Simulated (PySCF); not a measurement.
# C₄H₉FOSi: a tour of settings, part 2 of 2

PySCF 2.14.0. Atoms count from 0. The steps go on from the part before.

### Step 4. Excited states and response: HSE06/def2-SVPD in acetonitrile

What the job is given:

```
{"job": {"kind": "uv", "xc": "HSE06", "basis": "def2-SVPD", "solvent": "acetonitrile", "nstates": 25, "ntriplets": 2, "tda": true, "scf": {"aux": "def2-universal-jkfit"}}, "charge": 0, "multiplicity": 1}
F     -0.861959     0.793379    -1.868127
C     -0.949975     1.134475    -0.521731
C     -1.532475    -0.054270     0.230893
Si    -0.270913    -1.480444     0.265710
C      1.334064    -0.526912     0.629947
C      1.378984     0.716726    -0.255024
O      0.269195     1.591013    -0.079263
H     -1.620201     2.007186    -0.483947
H     -2.468210    -0.330261    -0.251639
H     -1.768067     0.282903     1.239513
H     -0.604580    -2.424201     1.334711
H     -0.201219    -2.133750    -1.043421
H      1.369993    -0.216007     1.674945
H      2.227817    -1.118349     0.437742
H      2.241725     1.342491    -0.011827
H      1.448221     0.424965    -1.309893
```

With the program's defaults for keys left out, this is: TDA HSE06/def2-SVPD, vertical, IEF-PCM acetonitrile (non-equilibrium linear response), core orbitals frozen in the response.

Output:

```text
final grid: 127920 points
cycle   1  E = -621.5600915304  dE =  7.202e-01  |g| = 6.939e-01  |ddm| = 5.238e+00
cycle   2  E = -621.4810762853  dE =  7.902e-02  |g| = 9.623e-01  |ddm| = 1.748e+00
cycle   3  E = -621.6523063534  dE = -1.712e-01  |g| = 8.330e-02  |ddm| = 1.000e+00
cycle   4  E = -621.6533948811  dE = -1.089e-03  |g| = 3.749e-02  |ddm| = 1.282e-01
cycle   5  E = -621.6537139201  dE = -3.190e-04  |g| = 7.205e-03  |ddm| = 5.201e-02
cycle   6  E = -621.6537227726  dE = -8.852e-06  |g| = 3.173e-03  |ddm| = 1.260e-02
cycle   7  E = -621.6537245845  dE = -1.812e-06  |g| = 4.443e-04  |ddm| = 3.180e-03
cycle   8  E = -621.6537246435  dE = -5.900e-08  |g| = 1.304e-04  |ddm| = 1.038e-03
cycle   9  E = -621.6537246476  dE = -4.049e-09  |g| = 3.498e-05  |ddm| = 2.169e-04
cycle  10  E = -621.6537246479  dE = -2.983e-10  |g| = 9.098e-06  |ddm| = 6.790e-05
converged SCF energy = -621.6537246479

Static polarisability (au): isotropic 102.224, principal 94.614 105.616 106.443

Singlet excitations
state   eV       nm        f      main configurations
  1   7.3183    169.4   0.00853   H->L 0.98
  2   7.6385    162.3   0.00075   H->L+1 0.74, H-1->L 0.22
  3   7.6699    161.7   0.01568   H-1->L 0.75, H->L+1 0.23
  4   7.9807    155.4   0.06963   H-1->L+1 0.92
  5   8.1290    152.5   0.00557   H->L+2 0.57, H->L+3 0.32
  6   8.2438    150.4   0.01502   H-2->L 0.71, H->L+2 0.14
  7   8.2462    150.4   0.04878   H->L+3 0.58, H->L+2 0.25, H-2->L 0.13
  8   8.4333    147.0   0.01719   H->L+4 0.38, H-1->L+3 0.26, H-1->L+2 0.16
  9   8.4620    146.5   0.01404   H-1->L+2 0.64, H->L+4 0.18
 10   8.4733    146.3   0.00140   H-1->L+3 0.51, H->L+4 0.33
 11   8.5042    145.8   0.01833   H->L+5 0.81, H-1->L+2 0.10
 12   8.6138    143.9   0.08237   H-2->L+1 0.63, H-1->L+3 0.13
 13   8.7862    141.1   0.01894   H-3->L 0.40, H-1->L+4 0.25, H-2->L+1 0.14
 14   8.7969    140.9   0.02760   H-1->L+4 0.61, H-3->L 0.27
 15   8.8485    140.1   0.00209   H->L+6 0.56, H-1->L+5 0.27
 16   8.9003    139.3   0.08664   H-1->L+5 0.56, H->L+6 0.24
 17   8.9415    138.7   0.02403   H-3->L+1 0.65, H-3->L 0.10
 18   9.0737    136.6   0.04104   H-1->L+6 0.44, H-2->L+2 0.36
 19   9.0981    136.3   0.05012   H-1->L+6 0.37, H-2->L+2 0.23, H-2->L+3 0.23
 20   9.1650    135.3   0.10283   H-2->L+3 0.47, H-2->L+2 0.23, H->L+7 0.09
 21   9.2541    134.0   0.02911   H->L+7 0.71, H-4->L 0.12
 22   9.2951    133.4   0.12418   H-4->L 0.55, H-2->L+3 0.14, H-2->L+4 0.12
 23   9.4129    131.7   0.00589   H-2->L+4 0.77, H-4->L 0.13
 24   9.4303    131.5   0.04783   H-2->L+5 0.71, H->L+8 0.18
 25   9.5252    130.2   0.02296   H->L+8 0.32, H-4->L+1 0.28, H-2->L+5 0.13

Triplet excitations (Tamm-Dancoff, eV): 7.1612 7.3010
```

Run time: 44 s. Hardware: 1 thread of Arm Neoverse V1, shared host; peak memory 1.2 GiB.

The orbitals next to the gap, with their largest atomic shares:

```csv
orbital,eV,atoms
HOMO−3,-8.99,"Si3 29 %, H11 23 %, H10 13 %"
HOMO−2,-8.46,"O6 23 %, C5 11 %, Si3 10 %"
HOMO−1,-7.84,"C4 29 %, Si3 20 %, C2 15 %"
HOMO,-7.51,"O6 39 %, C2 12 %, C4 9 %"
LUMO,0.27,"Si3 21 %, C1 8 %, C5 8 %"
LUMO+1,0.55,"Si3 30 %, H10 12 %, C2 11 %"
LUMO+2,0.99,"Si3 35 %, H11 17 %, H10 8 %"
```

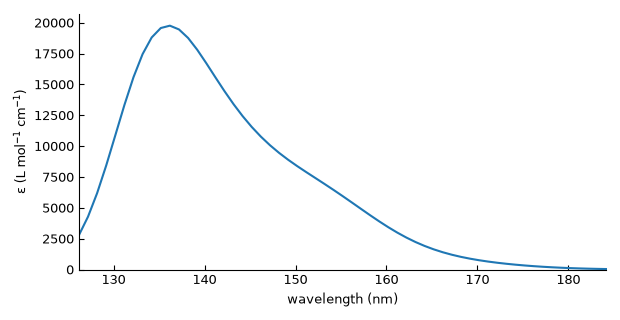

Absorption spectrum: each of the 25 states is a Gaussian band of 0.4 eV half-width at 1/e. Beyond the last state computed it falls off for lack of states.

Ground-state properties from the same run:

| property | computed |
| --- | --- |
| dipole moment (D) | 2.11 |
| polarisability (Å³) | 15.15 |
| HOMO–LUMO gap (eV) | 7.78 |
| −ε(HOMO) (eV) | 7.51 |

### Step 5. TDDFT and polarisability: PBE0/pcSseg-0

Settings changed since step 4:

```diff
@@ -1,2 +1,2 @@
-{"job": {"kind": "uv", "xc": "HSE06", "basis": "def2-SVPD", "solvent": "acetonitrile", "nstates": 25, "ntriplets": 2, "tda": true, "scf": {"aux": "def2-universal-jkfit"}}, "charge": 0, "multiplicity": 1}
+{"job": {"kind": "uv", "xc": "PBE0", "basis": "pcSseg-0", "nstates": 1, "ntriplets": 0, "tda": true, "scf": {"aux": "def2-universal-jkfit"}}, "charge": 0, "multiplicity": 1}
 F     -0.861959     0.793379    -1.868127
```

With the program's defaults for keys left out, this is: TDA PBE0/pcSseg-0, vertical, gas phase, core orbitals frozen in the response.

Output:

```text
final grid: 127920 points
cycle   1  E = -620.7170498899  dE =  7.927e-01  |g| = 6.747e-01  |ddm| = 3.981e+00
cycle   2  E = -620.6654765091  dE =  5.157e-02  |g| = 8.975e-01  |ddm| = 1.555e+00
cycle   3  E = -620.8067134166  dE = -1.412e-01  |g| = 5.097e-02  |ddm| = 8.682e-01
cycle   4  E = -620.8071397589  dE = -4.263e-04  |g| = 2.833e-02  |ddm| = 8.156e-02
cycle   5  E = -620.8073234574  dE = -1.837e-04  |g| = 3.748e-03  |ddm| = 3.433e-02
cycle   6  E = -620.8073261746  dE = -2.717e-06  |g| = 1.480e-03  |ddm| = 5.996e-03
cycle   7  E = -620.8073265403  dE = -3.658e-07  |g| = 4.481e-04  |ddm| = 1.899e-03
cycle   8  E = -620.8073265846  dE = -4.428e-08  |g| = 4.921e-05  |ddm| = 6.703e-04
cycle   9  E = -620.8073265852  dE = -5.339e-10  |g| = 1.499e-05  |ddm| = 7.937e-05
converged SCF energy = -620.8073265852

Static polarisability (au): isotropic 61.745, principal 55.967 64.149 65.118

Singlet excitations
state   eV       nm        f      main configurations
  1   7.8553    157.8   0.00772   H->L 0.98
```

Wall time 5.4 s (1 thread of Arm Neoverse V1, shared host); peak memory 0.65 GiB.

This run: HOMO -7.83 eV, LUMO 1.25 eV; lowest singlet 7.86 eV.

### Step 6. NMR shieldings: LC-wPBE/IGLO-II in dimethylsulfoxide

Settings changed since step 5:

```diff
@@ -1,2 +1,2 @@
-{"job": {"kind": "uv", "xc": "PBE0", "basis": "pcSseg-0", "nstates": 1, "ntriplets": 0, "tda": true, "scf": {"aux": "def2-universal-jkfit"}}, "charge": 0, "multiplicity": 1}
+{"job": {"kind": "nmr", "xc": "LC-wPBE", "basis": "IGLO-II", "solvent": "dimethylsulfoxide", "pop": false, "scf": {"aux": "def2-universal-jkfit"}}, "charge": 0, "multiplicity": 1}
 F     -0.861959     0.793379    -1.868127
```

Method: GIAO LC-wPBE/IGLO-II NMR shielding, non-relativistic, IEF-PCM dimethylsulfoxide.

Output:

```text
final grid: 127920 points
cycle   1  E = -622.0831361371  dE =  1.135e+00  |g| = 8.399e-01  |ddm| = 2.927e+00
cycle   2  E = -622.1047859541  dE = -2.165e-02  |g| = 8.618e-01  |ddm| = 7.942e-01
cycle   3  E = -622.2089714630  dE = -1.042e-01  |g| = 6.072e-02  |ddm| = 3.910e-01
cycle   4  E = -622.2097558214  dE = -7.844e-04  |g| = 2.698e-02  |ddm| = 6.083e-02
cycle   5  E = -622.2099136983  dE = -1.579e-04  |g| = 5.802e-03  |ddm| = 2.596e-02
cycle   6  E = -622.2099225618  dE = -8.863e-06  |g| = 1.837e-03  |ddm| = 7.656e-03
cycle   7  E = -622.2099232626  dE = -7.009e-07  |g| = 8.667e-04  |ddm| = 2.380e-03
cycle   8  E = -622.2099234322  dE = -1.696e-07  |g| = 1.983e-04  |ddm| = 1.158e-03
cycle   9  E = -622.2099234453  dE = -1.310e-08  |g| = 5.037e-05  |ddm| = 4.055e-04
cycle  10  E = -622.2099234466  dE = -1.294e-09  |g| = 1.199e-05  |ddm| = 1.536e-04
cycle  11  E = -622.2099234467  dE = -6.025e-11  |g| = 4.365e-06  |ddm| = 2.592e-05
converged SCF energy = -622.2099234467

GIAO shielding tensors (ppm)
atom      isotropic    diamagn.    paramagn.     s11        s22        s33       span
  0 F      338.276     475.989    -137.713    250.678    378.152    385.997    135.319
  1 C       79.113     235.422    -156.308     51.576     76.021    109.742     58.166
  2 C      177.412     249.291     -71.880    153.827    180.012    198.396     44.569
  3 Si     408.612     879.592    -470.979    387.752    410.778    427.307     39.555
  4 C      184.857     247.161     -62.304    164.873    193.409    196.290     31.417
  5 C      132.659     241.012    -108.353     97.465    124.928    175.584     78.119
  6 O      259.182     393.364    -134.182    195.607    256.071    325.868    130.261
  7 H       25.947      28.272      -2.325     23.474     23.883     30.483      7.009
  8 H       30.859      30.007       0.852     26.858     28.353     37.367     10.509
  9 H       30.957      30.544       0.413     27.554     27.839     37.477      9.922
 10 H       27.718      29.166      -1.448     24.602     25.114     33.438      8.836
 11 H       27.524      29.613      -2.090     24.744     25.523     32.304      7.560
 12 H       30.937      30.506       0.431     27.103     28.321     37.388     10.285
 13 H       31.328      29.792       1.536     26.926     28.038     39.020     12.095
 14 H       27.967      29.455      -1.488     22.286     27.574     34.042     11.756
 15 H       27.850      30.264      -2.413     23.520     27.789     32.242      8.722
```

Run time: 32 s. Hardware: 1 thread of Arm Neoverse V1, shared host; peak memory 1.1 GiB.

This run: σ C1 79.1, C5 132.7, C2 177.4, C4 184.9, H7 25.95, H11 27.52 ppm.

### Step 7. Comparing the runs: NMR shifts

Isotropic shieldings (ppm) of some atoms, chosen among heavy atoms and hydrogens apart, with basis size and wall time:

| run | C5 | C2 | C4 | H7 | H15 | F0 | O6 | functions | time |
| --- | --- | --- | --- | --- | --- | --- | --- | --- | --- |
| PBE0/pcSseg-1 | 125.7 | 170.4 | 177.0 | 25.45 | 27.28 | 321.0 | 241.6 | 171 | 21 s |
| PBE0/6-311G** | 129.4 | 173.8 | 180.2 | 25.77 | 27.53 | 325.3 | 244.0 | 188 | 23 s |
| LC-wPBE/IGLO-II in dimethylsulfoxide | 132.7 | 177.4 | 184.9 | 25.95 | 27.85 | 338.3 | 259.2 | 221 | 32 s |

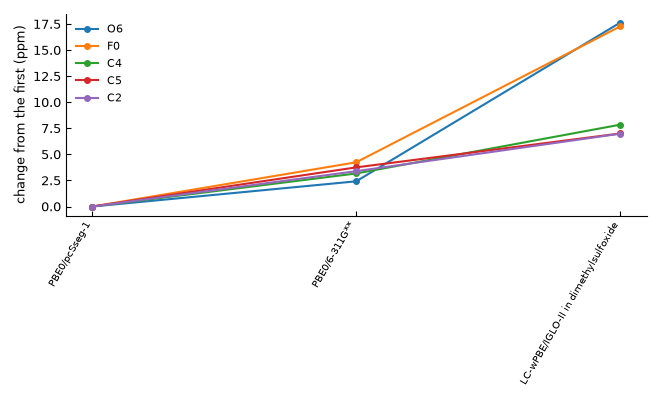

How five of the tabulated atoms move from run to run.

### Step 8. Comparing the runs: electronic excitations

Excitations and ground-state properties, with basis size and wall time:

| run | lowest singlet (eV) | brightest (eV) | f | gap (eV) | α (Å³) | μ (D) | functions | time |
| --- | --- | --- | --- | --- | --- | --- | --- | --- |
| HSE06/def2-SVPD in acetonitrile | 7.32 | 9.30 | 0.124 | 7.78 | 15.15 | 2.11 | 222 | 44 s |
| PBE0/pcSseg-0 | 7.86 | 7.86 | 0.008 | 9.08 | 9.15 | 1.75 | 85 | 5.4 s |

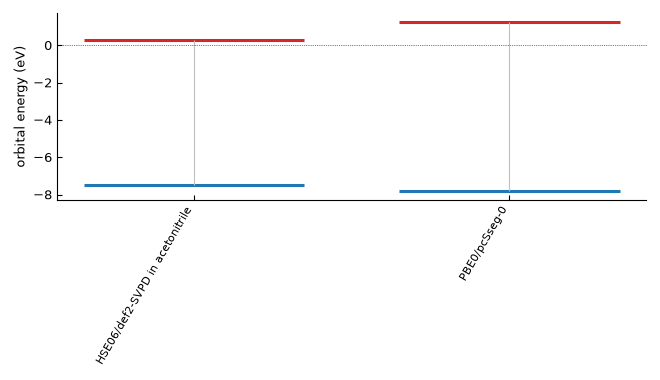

HOMO (blue) and LUMO (red) run by run.

### Step 9. Summary of results

The summary covers parts 1 to 2.

| quantity | value |
| --- | --- |
| 13C shifts against TMS (PBE0/pcSseg-1) | 112.1, 61.3, 16.5, 9.9 ppm |
| 1H shifts against TMS (PBE0/pcSseg-1) | 6.26, 4.45, 4.44, 4.20, 4.17, 1.19, 1.14, 0.99, 0.57 ppm |
| 19F shifts against CFCl3 (PBE0/pcSseg-1) | -150.1 ppm |
| 29Si shifts against TMS (PBE0/pcSseg-1) | -56.9 ppm |
| 17O shifts against H2O (PBE0/pcSseg-1) | 94.5 ppm |
| lowest singlet (HSE06/def2-SVPD) | 7.32 eV (169 nm), f = 0.009 |
| brightest single state of those computed | state 22, 9.30 eV, f = 0.124 |
| lowest triplet | 7.16 eV |
| range of the shielding of O6 | 241.6 to 259.2 ppm |
| range of the lowest singlet | 7.32 to 7.86 eV |

What this shows: Single values in the summary come from the first sound run of each kind (PBE0/pcSseg-1; HSE06/def2-SVPD), which need not be the best level. The most deshielded hydrogen is H7 (hydrogen on an sp3 CH bonded to F and O), at 6.26 ppm: its carbon carries F and O, which withdraws density. The first singlet state (HOMO→LUMO 0.98) lies at 7.32 eV and is weak; of the 25 states computed, the strongest absorption comes from state 22 at 9.30 eV. The lowest triplet lies 0.16 eV below the lowest singlet. Across the 3 runs the shielding of O6 moves most, between 241.6 (PBE0/pcSseg-1) and 259.2 ppm (LC-wPBE/IGLO-II in dimethylsulfoxide). The lowest singlet runs from 7.32 eV (HSE06/def2-SVPD in acetonitrile) to 7.86 eV (PBE0/pcSseg-0), while the orbital gap spans 7.78 to 9.08 eV. The lowest state need not be the same one in every run. The runs solved for a few states only, so the brightest column depends on that window.
